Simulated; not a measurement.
# Bands of 1T-ZnBr₂ bilayer along high-symmetry lines

1T-ZnBr₂ bilayer; a = 3.745 Å in the plane. These bands were calculated with the PBE functional (a plane-wave cutoff of 420 eV and 18 × 18 × 1 k-points). Zero is the top of the valence band.

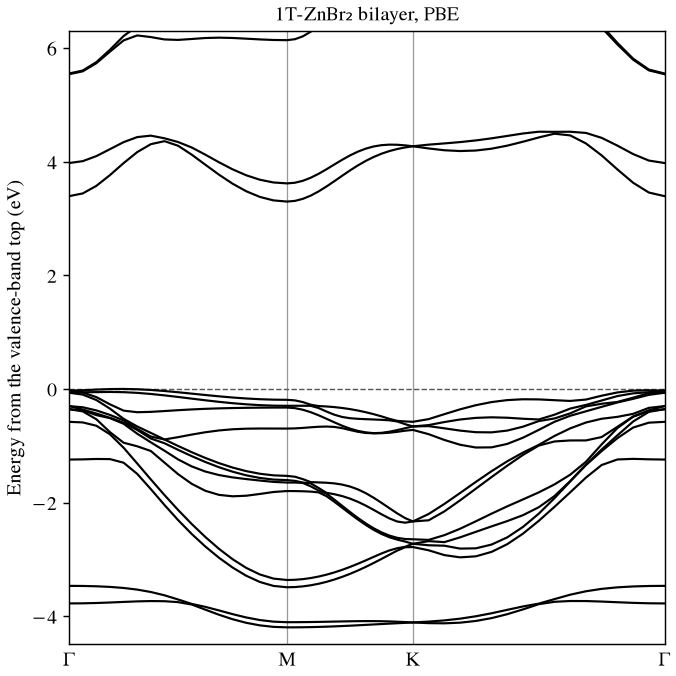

**Where on the path does the valence band peak?** Between Γ and M (about 25 % of the way from Γ).

**Where is the bottom of the conduction band?** At M.

**Is the gap on this path direct, and how large is it?** Indirect, 3.30 eV; the smallest vertical gap is 3.42 eV.

Gaps from PBE tend to fall short of measured ones, often by a third or more. Spin–orbit coupling isn't included.

Cost of the run (SCF, bands and DOS, PBE-D3(BJ), ZnBr2, 6 atoms, k-mesh 18×18×1, cutoff 420 eV): 30 s of wall time on 4 threads of Arm Neoverse V1, shared host.
